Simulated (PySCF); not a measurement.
# Geometry relaxation of BHF₂

BHF₂, computed with PBE/6-31G*, RKS (PySCF 2.14.0).

The geometry comes from this level: PBE0-D4/def2-TZVP symmetrised. Figures and captions count atoms from 1; the log counts them from 0 in places.

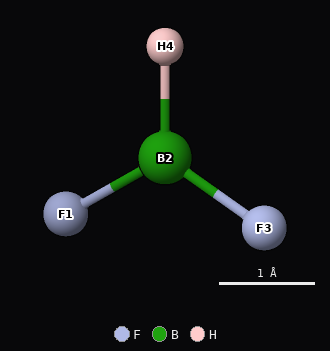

The starting structure (ball-and-stick view, seen at a tilt; atoms are numbered from 1 in the order of the input). Bond lengths as drawn: B–F 1.31 Å and B–H 1.19 Å.

## Input file (run.py)
```python
# FBF
from pyscf import gto, dft, symm
from pyscf.hessian import thermo
from pyscf.geomopt.geometric_solver import kernel as optimise

mol = gto.M(
    atom='F 1.133380 0.107122 -0.077703; B -0.022714 -0.380850 0.309435; F -1.116327 0.178806 -0.154609; H -0.077814 -1.304450 1.059835',
    charge=0,
    max_memory=1860,
    basis='6-31g*',
    verbose=3,
)

myscf = dft.RKS(mol, xc='pbe')
myscf.conv_tol = 1e-10
myscf.grids.level = 4
converged, mol_eq = optimise(myscf, maxsteps=80)
print('converged:', converged)
print(mol_eq.tostring())

myscf.reset(mol_eq)
mol = mol_eq
myscf.kernel()
energy = myscf.e_tot
print('E = %.10f Eh' % energy)
hess = myscf.Hessian().kernel()
modes = thermo.harmonic_analysis(mol, hess)
thermo.dump_normal_mode(mol, modes)
symm.geom.TOLERANCE = 1e-3  # for the symmetry number
th = thermo.thermo(myscf, modes['freq_au'], 298.15, 101325)
thermo.dump_thermo(mol, th)
```

Hardware: 1 thread of Intel Xeon (Sapphire Rapids), 16 GiB of memory available, shared host.

Launch command:
```bash
OMP_NUM_THREADS=1 python run.py
```

## Log
```
#|     Arguments passed to driver run_optimizer():      |#
customengine              <pyscf.geomopt.geometric_solver.PySCFEngine object>
maxiter                   80
----------------------------------------------------------
Custom engine selected.
Bonds will be generated from interatomic distances less than 1.20 times sum of covalent radii
12 internal coordinates being used (instead of 12 Cartesians)
Internal coordinate system (atoms numbered from 1):
Distance 1-2
Distance 2-3
Distance 2-4
Angle 1-2-4
Angle 3-2-4
Out-of-Plane 2-1-3-4
Translation-X 1-4
Translation-Y 1-4
Translation-Z 1-4
Rotation-A 1-4
Rotation-B 1-4
Rotation-C 1-4
<class 'geometric.internal.Distance'> : 3
<class 'geometric.internal.Angle'> : 2
<class 'geometric.internal.OutOfPlane'> : 1
<class 'geometric.internal.TranslationX'> : 1
<class 'geometric.internal.TranslationY'> : 1
<class 'geometric.internal.TranslationZ'> : 1
<class 'geometric.internal.RotationA'> : 1
<class 'geometric.internal.RotationB'> : 1
<class 'geometric.internal.RotationC'> : 1
> ===== Optimization Info: ====
> Job type: Energy minimization
> Maximum number of optimization cycles: 80
> Initial / maximum trust radius (Angstrom): 0.100 / 0.300
> Convergence Criteria:
> Will converge when all 5 criteria are reached:
>  |Delta-E| < 1.00e-06
>  RMS-Grad  < 3.00e-04
>  Max-Grad  < 4.50e-04
>  RMS-Disp  < 1.20e-03
>  Max-Disp  < 1.80e-03
> === End Optimization Info ===

Geometry optimization cycle 1
Cartesian coordinates (Angstrom)
 Atom        New coordinates             dX        dY        dZ
   F   1.133380   0.107122  -0.077703    0.000000 -0.000000  0.000000
   B  -0.022714  -0.380850   0.309435    0.000000  0.000000  0.000000
   F  -1.116327   0.178806  -0.154609    0.000000  0.000000  0.000000
   H  -0.077814  -1.304450   1.059835    0.000000  0.000000  0.000000

WARN: Mole.unit (angstrom) is changed to Bohr

converged SCF energy = -225.000725459147
--------------- RKS_Scanner gradients ---------------
         x                y                z
0 F    -0.0142046400    -0.0049043944     0.0039041440
1 B     0.0004186518     0.0070082716    -0.0056929147
2 F     0.0135736493    -0.0058087680     0.0048563993
3 H     0.0002203523     0.0037194308    -0.0030223024
----------------------------------------------
cycle 1: E = -225.000725459  dE = -225.001  norm(grad) = 0.0242354
Step    0 : Gradient = 1.212e-02/1.554e-02 (rms/max) Energy = -225.0007254591
Hessian Eigenvalues: 4.50000e-02 5.00000e-02 5.00000e-02 ... 2.53121e-01 6.36516e-01 6.36521e-01

Geometry optimization cycle 2
Cartesian coordinates (Angstrom)
 Atom        New coordinates             dX        dY        dZ
   F   1.156808   0.102060  -0.074398    0.023428 -0.005062  0.003305
   B  -0.022352  -0.373163   0.302768    0.000362  0.007687 -0.006667
   F  -1.140282   0.175590  -0.152904   -0.023955 -0.003216  0.001705
   H  -0.077989  -1.304474   1.059573   -0.000175 -0.000024 -0.000262
converged SCF energy = -225.001056562228
--------------- RKS_Scanner gradients ---------------
         x                y                z
0 F     0.0003540708    -0.0030776605     0.0025223610
1 B     0.0003665284     0.0060961716    -0.0048963137
2 F    -0.0007137278    -0.0030493640     0.0024707041
3 H     0.0000065005     0.0000405147    -0.0000547823
----------------------------------------------
cycle 2: E = -225.001056562  dE = -0.000331103  norm(grad) = 0.00965134
Step    1 : Displace = 1.785e-02/2.424e-02 (rms/max) Trust = 1.000e-01 (=) Grad = 4.826e-03/7.828e-03 (rms/max) E (change) = -225.0010565622 (-3.311e-04) Quality = 0.691
Hessian Eigenvalues: 4.50006e-02 4.99915e-02 5.00000e-02 ... 2.98007e-01 6.02961e-01 6.36518e-01

Geometry optimization cycle 3
Cartesian coordinates (Angstrom)
 Atom        New coordinates             dX        dY        dZ
   F   1.142972   0.119815  -0.090161   -0.013836  0.017755 -0.015763
   B  -0.023429  -0.388700   0.314269   -0.001077 -0.015537  0.011502
   F  -1.124639   0.192707  -0.167374    0.015642  0.017118 -0.014470
   H  -0.079371  -1.324515   1.075717   -0.001382 -0.020041  0.016144
converged SCF energy = -225.000982112546
--------------- RKS_Scanner gradients ---------------
         x                y                z
0 F     0.0025072392     0.0042947598    -0.0034272370
1 B    -0.0003220424    -0.0055037810     0.0044142843
2 F    -0.0020013212     0.0044372401    -0.0035795396
3 H    -0.0001876010    -0.0032141838     0.0026367475
----------------------------------------------
cycle 3: E = -225.000982113  dE = 7.44497e-05  norm(grad) = 0.01184
Step    2 : Displace = 2.519e-02/2.718e-02 (rms/max) Trust = 1.000e-01 (=) Grad = 5.920e-03/7.063e-03 (rms/max) E (change) = -225.0009821125 (+7.445e-05) Quality = -0.224
Hessian Eigenvalues: 4.50018e-02 4.99862e-02 5.00000e-02 ... 4.64884e-01 6.18321e-01 6.36518e-01

Geometry optimization cycle 4
Cartesian coordinates (Angstrom)
 Atom        New coordinates             dX        dY        dZ
   F   1.148393   0.109535  -0.081951    0.005422 -0.010280  0.008210
   B  -0.022961  -0.381408   0.308721    0.000468  0.007292 -0.005549
   F  -1.131113   0.182824  -0.159660   -0.006473 -0.009883  0.007715
   H  -0.078617  -1.311707   1.065116    0.000754  0.012808 -0.010602
converged SCF energy = -225.001219165585
--------------- RKS_Scanner gradients ---------------
         x                y                z
0 F     0.0000499069     0.0000031893     0.0000029474
1 B     0.0000022822     0.0000594537     0.0000426304
2 F    -0.0000472369    -0.0000045453    -0.0000057956
3 H     0.0000017244    -0.0000461326     0.0000047051
----------------------------------------------
cycle 4: E = -225.001219166  dE = -0.000237053  norm(grad) = 0.000110931
Step    3 : Displace = 1.381e-02/1.662e-02 (rms/max) Trust = 1.260e-02 (-) Grad = 5.547e-05/7.319e-05 (rms/max) E (change) = -225.0012191656 (-2.371e-04) Quality = 1.003
Hessian Eigenvalues: 4.50088e-02 4.99855e-02 5.00000e-02 ... 4.63691e-01 6.21432e-01 6.36518e-01

Geometry optimization cycle 5
Cartesian coordinates (Angstrom)
 Atom        New coordinates             dX        dY        dZ
   F   1.148276   0.109357  -0.082371   -0.000117 -0.000177 -0.000420
   B  -0.023033  -0.382124   0.307609   -0.000071 -0.000716 -0.001112
   F  -1.131045   0.182929  -0.159987    0.000067  0.000105 -0.000327
   H  -0.078776  -1.311424   1.065095   -0.000159  0.000282 -0.000021
converged SCF energy = -225.001218994181
--------------- RKS_Scanner gradients ---------------
         x                y                z
0 F    -0.0000020565     0.0000573046     0.0000799935
1 B     0.0000032968    -0.0001443562    -0.0001740301
2 F     0.0000021182     0.0000472864     0.0000737728
3 H     0.0000033107     0.0000507695     0.0000643533
----------------------------------------------
cycle 5: E = -225.001218994  dE = 1.71405e-07  norm(grad) = 0.000274291
```

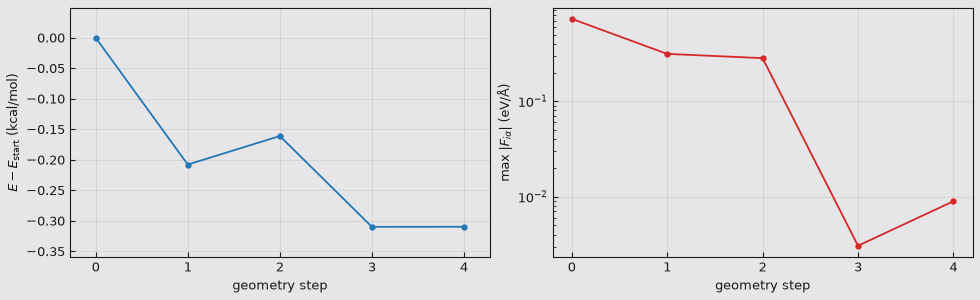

Progress of the relaxation, step by step (steps are counted from 0).

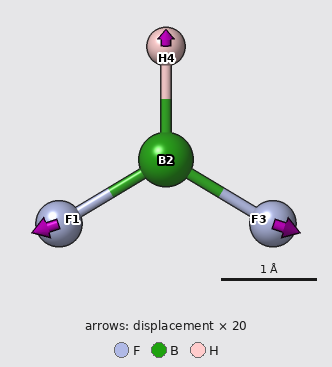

The starting structure with the displacements as pink arrows, magnified 20 times (ball-and-stick view, seen on its broad side). The two geometries are laid on each other by the best rigid fit. The largest moves after the best rigid fit, 0.016 Å, are those of F1 and F3. By element the largest moves are F 0.016 Å, H 0.009 Å, B 0.001 Å. Distances before and after: B2–F3 1.313 → 1.329 Å, B2–H4 1.191 → 1.200 Å. After 4 geometry steps the energy has fallen by 0.31 kcal/mol. The largest force component goes from 0.73 to 0.0089 eV/Å. (Atoms are counted from 1 in the order of the input.)

```
Step    4 : Displace = 5.130e-04/8.812e-04 (rms/max) Trust = 1.782e-02 (+) Grad = 1.371e-04/2.261e-04 (rms/max) E (change) = -225.0012189942 (+1.714e-07) Quality = -1.608
Hessian Eigenvalues: 4.50088e-02 4.99855e-02 5.00000e-02 ... 4.63691e-01 6.21432e-01 6.36518e-01
Converged! =D

converged: True
F           1.14827612        0.10935717       -0.08237132
B          -0.02303257       -0.38212383        0.30760867
F          -1.13104524        0.18292923       -0.15998665
H          -0.07877625       -1.31142431        1.06509535
converged SCF energy = -225.001218994182
E = -225.0012189942 Eh
Mode                                 0                   1                   2
Irrep
Freq [cm^-1]                      526.8179            907.8378           1084.0040
Reduced mass [au]                  12.9812              1.6887              1.1607
Force const [Dyne/A]                2.1227              0.8200              0.8036
Char temp [K]                     757.9737           1306.1764           1559.6403
Normal mode                   x     y     z       x     y     z       x     y     z
       0   F                -0.14  0.04 -0.03    0.00 -0.02 -0.03    0.04  0.03 -0.03
       1   B                -0.01 -0.10  0.08   -0.00  0.12  0.15   -0.03  0.00 -0.00
       2   F                 0.14  0.03 -0.02    0.00 -0.02 -0.03    0.03 -0.04  0.03
       3   H                -0.01 -0.10  0.08    0.00 -0.47 -0.58   -0.92  0.03 -0.03
Mode                                 3                   4                   5
Irrep
Freq [cm^-1]                     1147.8529           1440.0779           2665.6047
Reduced mass [au]                   8.0172              6.8897              1.1016
Force const [Dyne/A]                6.2237              8.4183              4.6117
Char temp [K]                    1651.5048           2071.9515           3835.2117
Normal mode                   x     y     z       x     y     z       x     y     z
       0   F                 0.09  0.05 -0.04   -0.07 -0.02  0.02   -0.00 -0.00  0.00
       1   B                -0.01 -0.17  0.13    0.26 -0.01  0.01    0.00  0.07 -0.06
       2   F                -0.08  0.05 -0.05   -0.07  0.03 -0.02    0.00 -0.00  0.00
       3   H                -0.01 -0.18  0.15   -0.26  0.01 -0.01   -0.04 -0.73  0.60
temperature 298.1500 [K]
pressure 101325.00 [Pa]
Rotational constants [GHz] 73.65236 10.21795 8.97310
Symmetry number 1
Zero-point energy (ZPE) 0.01771 [Eh]   46488.051 [J/mol]
                           tot       elec      trans        rot        vib
Entropy [J/mol/K]       250.604      0.000    157.489     89.505      3.610
Cv [J/mol/K]             34.603      0.000     12.472     12.472      9.659
Cp [J/mol/K]             42.917      0.000     20.786     12.472      9.659
Internal energy [J/mol]                      3718.434   3718.434  47304.454
Internal energy [Eh]   -224.98037  -225.00122
Enthalpy [J/mol]                             6197.391   3718.434  47304.454
Enthalpy [Eh]          -224.97942
Gibbs free energy [J/mol]                  -40757.979 -22967.432  46228.227
Gibbs free energy [Eh] -225.00788
```

## Trajectory as extended XYZ (Å, eV, eV/Å), 5 frames, from step=0 to step=4
```
4
Properties=species:S:1:pos:R:3:forces:R:3 step=0 energy=-6122.58165
F     1.1334    0.1071   -0.0777    0.7304   0.2522  -0.2008
B    -0.0227   -0.3809    0.3094   -0.0215  -0.3604   0.2927
F    -1.1163    0.1788   -0.1546   -0.6980   0.2987  -0.2497
H    -0.0778   -1.3045    1.0598   -0.0113  -0.1913   0.1554
4
Properties=species:S:1:pos:R:3:forces:R:3 step=1 energy=-6122.59066
F     1.1568    0.1021   -0.0744   -0.0182   0.1583  -0.1297
B    -0.0224   -0.3732    0.3028   -0.0188  -0.3135   0.2518
F    -1.1403    0.1756   -0.1529    0.0367   0.1568  -0.1270
H    -0.0780   -1.3045    1.0596   -0.0003  -0.0021   0.0028
4
Properties=species:S:1:pos:R:3:forces:R:3 step=2 energy=-6122.58863
F     1.1430    0.1198   -0.0902   -0.1289  -0.2208   0.1762
B    -0.0234   -0.3887    0.3143    0.0166   0.2830  -0.2270
F    -1.1246    0.1927   -0.1674    0.1029  -0.2282   0.1841
H    -0.0794   -1.3245    1.0757    0.0096   0.1653  -0.1356
4
Properties=species:S:1:pos:R:3:forces:R:3 step=3 energy=-6122.59508
F     1.1484    0.1095   -0.0820   -0.0026  -0.0002  -0.0002
B    -0.0230   -0.3814    0.3087   -0.0001  -0.0031  -0.0022
F    -1.1311    0.1828   -0.1597    0.0024   0.0002   0.0003
H    -0.0786   -1.3117    1.0651   -0.0001   0.0024  -0.0002
4
Properties=species:S:1:pos:R:3:forces:R:3 step=4 energy=-6122.59508
F     1.1483    0.1094   -0.0824    0.0001  -0.0029  -0.0041
B    -0.0230   -0.3821    0.3076   -0.0002   0.0074   0.0089
F    -1.1310    0.1829   -0.1600   -0.0001  -0.0024  -0.0038
H    -0.0788   -1.3114    1.0651   -0.0002  -0.0026  -0.0033
```

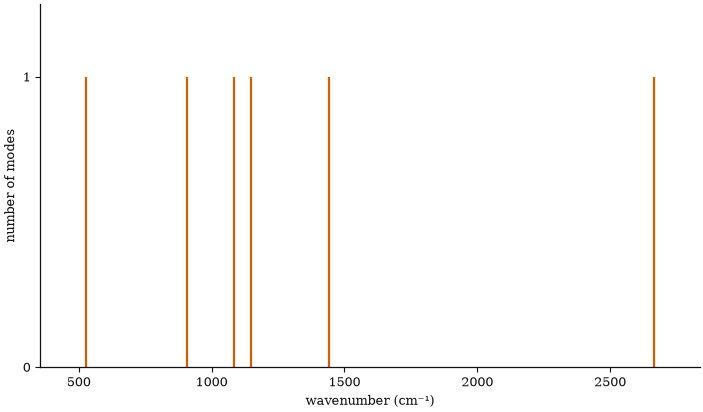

Harmonic vibrational wavenumbers from the force constants; neighbouring modes closer than 10 cm⁻¹ are counted in one stick. 6 modes from 527 to 2666 cm⁻¹, none imaginary.

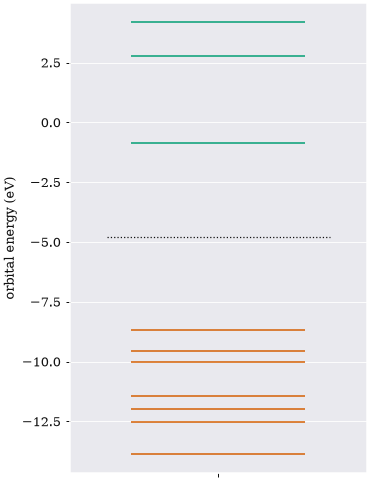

Orbital energies near the frontier; the dotted line parts filled from empty levels, and levels within 0.02 eV of each other stand side by side. Highest filled −8.69 eV, lowest empty −0.86 eV, 7.83 eV apart.

## Results in brief

```tsv
quantity	value
outcome	converged
total energy	−225.001219 hartree
basis functions	44
HOMO	−8.69 eV
LUMO	−0.86 eV
zero-point energy	0.017706 hartree
dipole moment	0.57 D
wavenumbers, lowest and highest	527 and 2666 cm⁻¹
wall time	32 s
peak memory	0.66 GiB
```

## Notes

The record of the run, not the program, notes: symmetry number missed.
